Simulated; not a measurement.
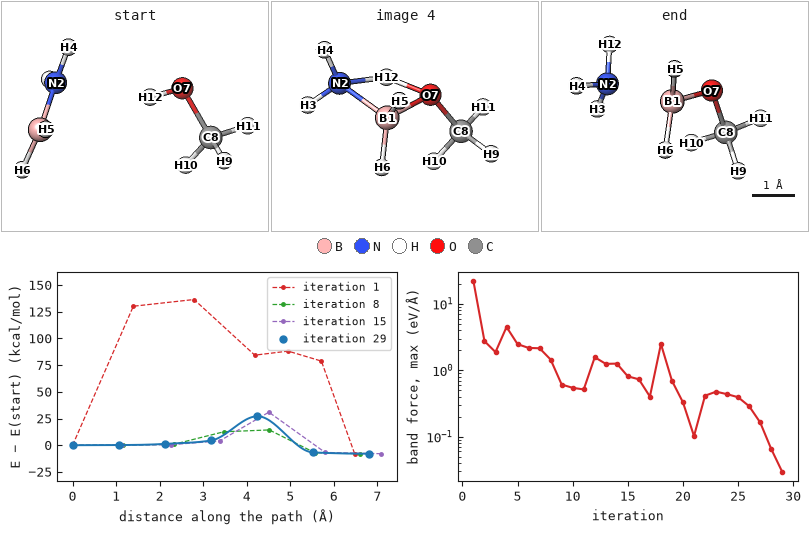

NEB run on CH₈BNO, made up at the start of BNH4 and CH4O. Images are numbered from 0 (start) to 6 (end). The plot follows the band through its iterations. Style: ball-and-stick. Shown from a free direction.

These are results of an electronic-structure code, RHF/6-31G*, not measurements. Settings: 5 movable images; climbing image; force threshold 0.03 eV/Å; iteration limit 60; starting path through a guess of the saddle point.

**Did the band converge, and can the barrier be trusted?**

The result is final at these settings. The band converged in 29 iterations. The largest component of the band force went from 22 to 0.03 eV/Å. The climbing image converged on the top of the path. Its vibrational analysis gives one imaginary mode (1840i cm⁻¹), as a transition state must have. The first iteration put the highest image at 136.5 kcal/mol. The highest point, image 4, lies 27.1 kcal/mol above the start and 35.1 kcal/mol above the end; the end is at −8.0 kcal/mol relative to the start.

Limits of the set-up: the start holds two separate molecules, 2.4 Å apart at their closest, whose relative position is a soft coordinate and is computed without a dispersion correction; Hartree-Fock leaves out electron correlation.

Of two timed runs behind this, the shorter needed 62 s of wall time and the longer 2.3 min, on one thread of Arm Neoverse V2. Launch command: `dft run input.yaml --threads 1 --pin off --max-ram 2048MiB --backend cpu --events-out ev --progress --plain --runs-dir out`. The hosts were shared, so the times are rough. The program was a development build.
